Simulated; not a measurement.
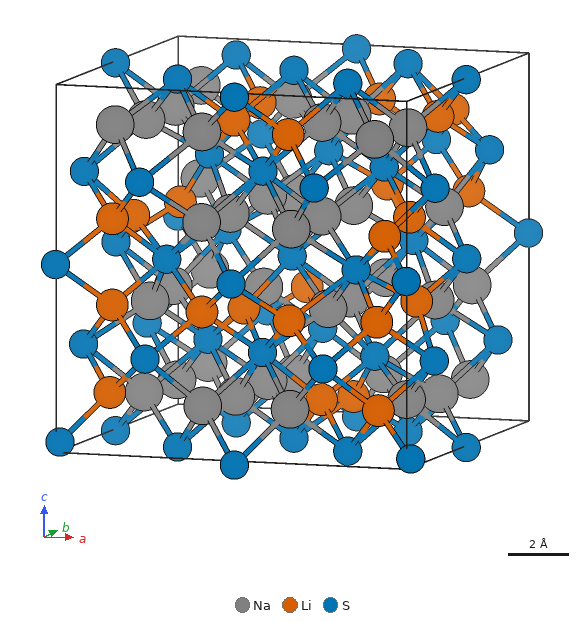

The structure as given in the input (ball-and-stick view of the cell of the calculation, seen slightly off an axis). An atom can appear more than once, as a periodic image.

Run report: Na40Li24S32, single-point calculation (part 1 of 2)

System: Na40Li24S32 (96 atoms in the cell).
Method: DFT, r2SCAN, PAW, plane waves.

The structure was built on a prototype by a generator; it need not be a known phase.

The input
```yaml
crystal:
  lattice:
    - [12.514176, 0.000000, 0.000000]
    - [0.000000, 12.514176, 0.000000]
    - [0.000000, 0.000000, 12.514176]
  atoms:
    - { symbol: Na, position: [0.371655, 0.133611, 0.125980] }
    - { symbol: Na, position: [0.371777, 0.123878, 0.625997] }
    - { symbol: Na, position: [0.384156, 0.632306, 0.129724] }
    - { symbol: Na, position: [0.385509, 0.625602, 0.633984] }
    - { symbol: Na, position: [0.873011, 0.630986, 0.116267] }
    - { symbol: Na, position: [0.889415, 0.625988, 0.626349] }
    - { symbol: Na, position: [0.122384, 0.369409, 0.121044] }
    - { symbol: Na, position: [0.127335, 0.878472, 0.134445] }
    - { symbol: Na, position: [0.109857, 0.862628, 0.636795] }
    - { symbol: Na, position: [0.630474, 0.367815, 0.622582] }
    - { symbol: Na, position: [0.626447, 0.879981, 0.126626] }
    - { symbol: Na, position: [0.122542, 0.132290, 0.879249] }
    - { symbol: Na, position: [0.119468, 0.616017, 0.377619] }
    - { symbol: Na, position: [0.119689, 0.632134, 0.862816] }
    - { symbol: Na, position: [0.617799, 0.635474, 0.364191] }
    - { symbol: Na, position: [0.626103, 0.625835, 0.862499] }
    - { symbol: Na, position: [0.128369, 0.621558, 0.121356] }
    - { symbol: Na, position: [0.621731, 0.130214, 0.128670] }
    - { symbol: Na, position: [0.630931, 0.114582, 0.620966] }
    - { symbol: Na, position: [0.632886, 0.619644, 0.618495] }
    - { symbol: Na, position: [0.371403, 0.873195, 0.861863] }
    - { symbol: Na, position: [0.876192, 0.365045, 0.875032] }
    - { symbol: Na, position: [0.879733, 0.879752, 0.379803] }
    - { symbol: Na, position: [0.380193, 0.378841, 0.120224] }
    - { symbol: Na, position: [0.368325, 0.369346, 0.617904] }
    - { symbol: Na, position: [0.372320, 0.885029, 0.114814] }
    - { symbol: Na, position: [0.375706, 0.877642, 0.605592] }
    - { symbol: Na, position: [0.869620, 0.372511, 0.134654] }
    - { symbol: Na, position: [0.872914, 0.883010, 0.122071] }
    - { symbol: Na, position: [0.372365, 0.125325, 0.871768] }
    - { symbol: Na, position: [0.369355, 0.640551, 0.382310] }
    - { symbol: Na, position: [0.869745, 0.111166, 0.876158] }
    - { symbol: Na, position: [0.867992, 0.610397, 0.373829] }
    - { symbol: Na, position: [0.141191, 0.364737, 0.370418] }
    - { symbol: Na, position: [0.124825, 0.377872, 0.860948] }
    - { symbol: Na, position: [0.133496, 0.875718, 0.388621] }
    - { symbol: Na, position: [0.105678, 0.884944, 0.886015] }
    - { symbol: Na, position: [0.645148, 0.374262, 0.371132] }
    - { symbol: Na, position: [0.628481, 0.373087, 0.876649] }
    - { symbol: Na, position: [0.630007, 0.887933, 0.387030] }
    - { symbol: Li, position: [0.874415, 0.127990, 0.136872] }
    - { symbol: Li, position: [0.890194, 0.135387, 0.610535] }
    - { symbol: Li, position: [0.104433, 0.336561, 0.604928] }
    - { symbol: Li, position: [0.623488, 0.382831, 0.121653] }
    - { symbol: Li, position: [0.646509, 0.855287, 0.646520] }
    - { symbol: Li, position: [0.117713, 0.122674, 0.390012] }
    - { symbol: Li, position: [0.618985, 0.130043, 0.369042] }
    - { symbol: Li, position: [0.619697, 0.121445, 0.876579] }
    - { symbol: Li, position: [0.111667, 0.119549, 0.152414] }
    - { symbol: Li, position: [0.121642, 0.112899, 0.625946] }
    - { symbol: Li, position: [0.152597, 0.579181, 0.612015] }
    - { symbol: Li, position: [0.632850, 0.617744, 0.099643] }
    - { symbol: Li, position: [0.398366, 0.394396, 0.358764] }
    - { symbol: Li, position: [0.376991, 0.374905, 0.870829] }
    - { symbol: Li, position: [0.395419, 0.919683, 0.347344] }
    - { symbol: Li, position: [0.911276, 0.335434, 0.408390] }
    - { symbol: Li, position: [0.835959, 0.850823, 0.858807] }
    - { symbol: Li, position: [0.878361, 0.371200, 0.630806] }
    - { symbol: Li, position: [0.868924, 0.884078, 0.634179] }
    - { symbol: Li, position: [0.365854, 0.144094, 0.379616] }
    - { symbol: Li, position: [0.367766, 0.615098, 0.886771] }
    - { symbol: Li, position: [0.872471, 0.120558, 0.378132] }
    - { symbol: Li, position: [0.872772, 0.620630, 0.871842] }
    - { symbol: Li, position: [0.616046, 0.879268, 0.873344] }
    - { symbol: S, position: [0.003269, 0.022870, 0.025345] }
    - { symbol: S, position: [0.994783, 0.010511, 0.509135] }
    - { symbol: S, position: [0.994520, 0.501999, 0.992849] }
    - { symbol: S, position: [0.004804, 0.476462, 0.509989] }
    - { symbol: S, position: [0.507562, 0.002524, 0.988502] }
    - { symbol: S, position: [0.491261, 0.021629, 0.477446] }
    - { symbol: S, position: [0.502115, 0.505286, 0.995262] }
    - { symbol: S, position: [0.500682, 0.495389, 0.491728] }
    - { symbol: S, position: [0.255591, 0.260363, 0.992220] }
    - { symbol: S, position: [0.234168, 0.233357, 0.505074] }
    - { symbol: S, position: [0.253216, 0.747437, 0.993579] }
    - { symbol: S, position: [0.232703, 0.730984, 0.520095] }
    - { symbol: S, position: [0.746258, 0.245015, 0.005454] }
    - { symbol: S, position: [0.770587, 0.244233, 0.499413] }
    - { symbol: S, position: [0.741756, 0.751811, 0.991815] }
    - { symbol: S, position: [0.755274, 0.759652, 0.510703] }
    - { symbol: S, position: [0.247694, 0.017145, 0.262687] }
    - { symbol: S, position: [0.237737, 0.001356, 0.745147] }
    - { symbol: S, position: [0.259712, 0.497369, 0.254127] }
    - { symbol: S, position: [0.262560, 0.501918, 0.756913] }
    - { symbol: S, position: [0.754446, 0.018561, 0.258927] }
    - { symbol: S, position: [0.741541, 0.983820, 0.754940] }
    - { symbol: S, position: [0.731038, 0.510219, 0.227915] }
    - { symbol: S, position: [0.763260, 0.494962, 0.745778] }
    - { symbol: S, position: [0.996118, 0.236101, 0.263238] }
    - { symbol: S, position: [0.996191, 0.242739, 0.731858] }
    - { symbol: S, position: [0.999285, 0.747469, 0.253147] }
    - { symbol: S, position: [0.970854, 0.760864, 0.767098] }
    - { symbol: S, position: [0.499158, 0.256403, 0.260851] }
    - { symbol: S, position: [0.503548, 0.248005, 0.755049] }
    - { symbol: S, position: [0.490415, 0.773903, 0.258073] }
    - { symbol: S, position: [0.511903, 0.761775, 0.743526] }
  symmetry: { detect: false }
kpoints:
  mp_grid: { grid: [1, 1, 1], shift: [0.25, 0.25, 0.25] }
hamiltonian:
  xc: r2scan
scf:
  occupations: { method: fermi_dirac, width: 0.01 }
output:
  forces: true
  eigenvalues: true
  populations: true
  eigenstates: { kpoints: [[0.25, 0.25, 0.25]], e_range: [-6.0, 6.0], localisation: true }
```

Machine: 1 × NVIDIA H100 80GB HBM3, 4 threads of AMD EPYC, 45 GiB of memory available, shared host.

Run as:
```bash
dft run in.yaml --threads 4 --pin off --max-ram 42750MiB --runs-dir r --events-out ev --progress --plain --backend cuda --devices 0, --max-vram 37GiB
```

Log
```
Pseudopotentials: kind: paw
Functional definition: r2SCAN
  parameter k0 = 0.174
  parameter k1 = 0.065
  parameter a1 = 4.9479
  exchange = r2scan_x(k0 = k0, k1 = k1, a1 = a1)
  correlation = r2scan_c
Crystal: 96 atoms, lattice volume = 1959.778 Å³
Basis set: ecut = 500 eV, 49557 PW (Γ), exchange–correlation on 384×384×384 points (64 copies of the dense FFT grid, shifted against one another)
Bands: 408, of which v1, the nominal top of the filled ones, is band 312 counted from 1 (311 counted from 0)
Symmetry: 1 space group operations
k-points: 1
Non-local potential: Na, projectors of the file, l = 0: 3, l = 1: 2, l = 2: 1
Non-local potential: Li, projectors of the file, l = 0: 3, l = 1: 2, l = 2: 1
Non-local potential: S, projectors of the file, l = 0: 2, l = 1: 2, l = 2: 2
PAW form: soft (Blöchl's): semilocal exchange-correlation on the pseudo side does not see the compensation charge
PAW frozen core: Na, regenerated for the run's functional (the file was generated under x = pbe(κ = 0.804, μ = 0.2195149727645171), c = pbe(β = 0.06672455060314922))
PAW frozen core: S, regenerated for the run's functional (the file was generated under x = pbe(κ = 0.804, μ = 0.2195149727645171), c = pbe(β = 0.06672455060314922))
PAW one-centre angular grid: Na, 302 points (default); XC on 339 of its mesh's 2595 points in the sphere
PAW one-centre angular grid: Li, 302 points (default); XC on 327 of its mesh's 2665 points in the sphere
PAW one-centre angular grid: S, 302 points (default); XC on 160 Gauss nodes
Initial density: superposition of atomic densities (neutral atoms: chi_scale 0, normalization atom), corrected by the library's trained network
Initial wavefunctions: pseudopotential atomic-orbital guess
Functional: x = r2scan, c = r2scan; τ floored in thin density (d = 2e-4 eV/Å³)
SCF iter   1: F=—  HF=-93579.126008 eV  |F-HF|=—  |Δ(HF+E_count)|=         —  Δρ=6.52e-3  dr2=4.08e-1  dr2_τ=1.47e-1  ethr=1.77e-3  ⟨swp⟩=6.0  Hψ=1531  notcnv=0  defer=61
preconditioner: auto → Resta (q_TF=auto, 2.255 Å⁻¹)  ε∞=2.7  [insulator: Δε(μ)=3.897 eV  Ē_g=10.167 eV  σ=0.010 eV  W_gap=1.00  n_scr=388 (ndim 8)  ℏωp=13.4 eV  f_vac=0.069  D(μ)=0.00/eV (n_scr^D=0)  ε∞_Penn≈2.7]
SCF iter   2: F=—  HF=-93580.114786 eV  |F-HF|=—  |Δ(HF+E_count)|=   9.89e-1  Δρ=2.36e-3  dr2=6.98e-2  dr2_τ=9.92e-3  ethr=6.54e-5  ⟨swp⟩=3.0  Hψ=790  notcnv=0  defer=92
SCF iter   3: F=—  HF=-93580.124589 eV  |F-HF|=—  |Δ(HF+E_count)|=   9.80e-3  Δρ=7.53e-4  dr2=8.94e-3  dr2_τ=4.33e-4  ethr=1.12e-5  ⟨swp⟩=2.0  Hψ=568  notcnv=0  defer=92
SCF iter   4: F=—  HF=-93580.128491 eV  |F-HF|=—  |Δ(HF+E_count)|=   3.90e-3  Δρ=7.49e-5  dr2=1.68e-4  dr2_τ=1.00e-5  ethr=1.43e-6  ⟨swp⟩=2.0  Hψ=416  notcnv=0  defer=92
SCF iter   5: F=—  HF=-93580.124705 eV  |F-HF|=—  |Δ(HF+E_count)|=   3.79e-3  Δρ=2.52e-5  dr2=1.09e-5  dr2_τ=8.17e-7  ethr=2.69e-8  ⟨swp⟩=2.0  Hψ=588  notcnv=0  defer=92
SCF iter   6: F=—  HF=-93580.128554 eV  |F-HF|=—  |Δ(HF+E_count)|=   3.85e-3  Δρ=4.25e-6  dr2=4.33e-7  dr2_τ=4.15e-8  ethr=1.74e-9  ⟨swp⟩=2.0  Hψ=588  notcnv=0  defer=92
SCF iter   7: F=-93580.128554 eV  HF=-93580.128554 eV  |F-HF|=1.23e-8  |Δ(HF+E_count)|=   2.75e-7  Δρ=1.16e-6  dr2=3.34e-8  dr2_τ=2.09e-9  ethr=1.60e-11  ⟨swp⟩=16.0  Hψ=2315  notcnv=0
SCF 1 converged in 7 iterations: F = -93580.128554 eV  dr2 = 3.34e-8
  greatest PAW one-centre occupation: 1.000 electrons in one spin orbital (limit 2), on the Na atom at site 33 (counted from 0), in its partial waves of l = 0
```

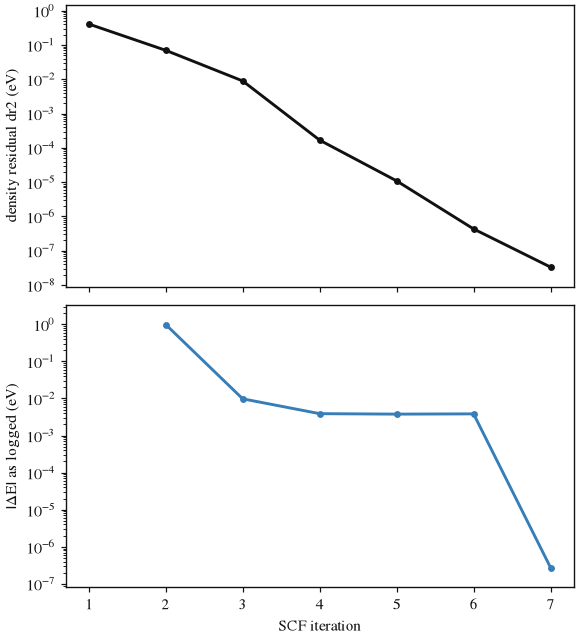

Convergence of the self-consistent field: density residual dr2 and size of the energy change against the SCF iteration. The residual falls at every step.

```
NSCF: frozen V_eff on 1 k-points
SCF converged after 7 iterations
Free energy (F): -93580.128554 eV
Harris-Foulkes:  -93580.128554 eV  (|F-HF|=1.23e-8)
Internal energy: -93580.128554 eV  (E = F + TS)
E sigma→0 (E₀):  -93580.128554 eV
Fermi energy:    3.747389 eV
--- Per-component energies (eV) ---
  E_band       = -11585.105255
  E_kinetic    = 8821.210941
  E_local      = -63296.098480  (includes V_loc(G=0)·N_el)
  E_nonlocal   = 4743.621062
  E_hartree    = 23043.664983
  E_xc         = -4700.203790
  E_vxc        = -5649.310181  (∫ρ·V_xc dr)
  E_paw        = -30735.646646  (= ΣΔE_a)
  E_vpaw       = -2654.177520  (= ΣTr[D̂ρ^β])
  E_aug_tail   = -0.002422  (compensation charges beyond the density's cutoff)
  E_vtau       = 362.336090  (kinetic-family band-sum trace: ∫τ·v_τ [+ j·A + Jᵃ·Aᵃ] dr)
  E_ewald      = -31452.110976
  E_core_change = -4.563227  (= ΣΔE_core)
  E_smearing   = -0.000000  (= −TS)
  E_closure    = -0.000000  (closes the sum)
  Σ components = -93580.128554   (vs F -93580.128554, Δ=0.00e0)
```

The r2SCAN single point behind this (96 atoms in its input) took 10 s of wall time on one NVIDIA H100 GPU, with 4 threads of AMD EPYC 7R13. The machine was shared with other jobs. The program was a development build.
